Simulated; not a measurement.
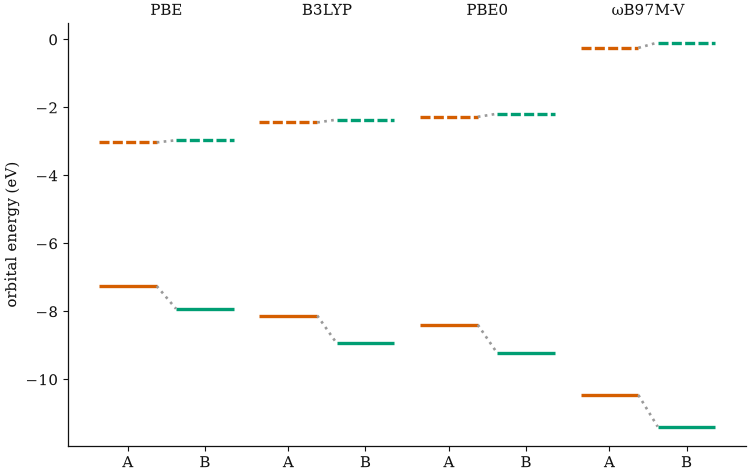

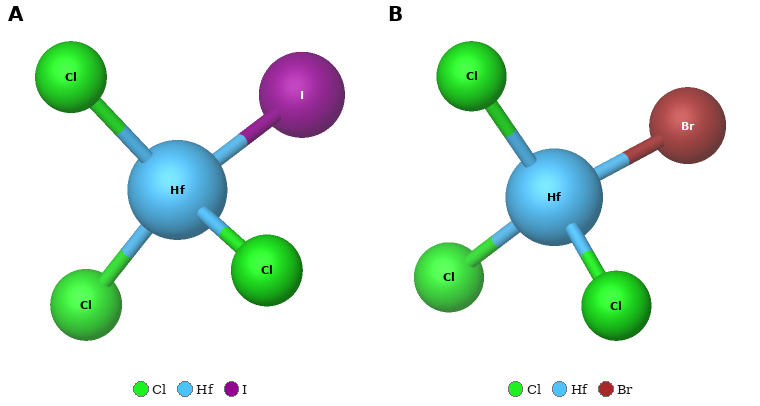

One change: A, HfICl₃ (SMILES [Cl][Hf]([Cl])([Cl])[I]), becomes B, HfBrCl₃ (SMILES [Cl][Hf]([Cl])([Cl])[Br]). I on Hf is replaced by Br. HOMO (solid) and LUMO (dashed) computed in def2-TZVPP at PBE0-D4/def2-TZVP geometries, both minima by their frequencies, gas phase.

What does the change do to HOMO and LUMO?

Answer. PBE: the HOMO falls by 0.67 eV, the LUMO rises by 0.06 eV, and the separation goes from 4.23 to 4.96 eV. B3LYP: the HOMO falls by 0.81 eV, the LUMO rises by 0.08 eV, and the separation goes from 5.68 to 6.57 eV. PBE0: the HOMO falls by 0.83 eV, the LUMO rises by 0.09 eV, and the separation goes from 6.12 to 7.04 eV. ωB97M-V: the HOMO falls by 0.93 eV, the LUMO rises by 0.16 eV, and the separation goes from 10.21 to 11.30 eV.

Do the functionals agree on the effect?

Answer. They agree on the direction for both levels; the HOMO shift lies between −0.93 and −0.67 eV and the LUMO shift between 0.06 and 0.16 eV, while the separations themselves differ by up to 6.3 eV between functionals.

Caveats: core potentials past krypton; spin-orbit coupling is left out, and with I and Hf it can shift these values.
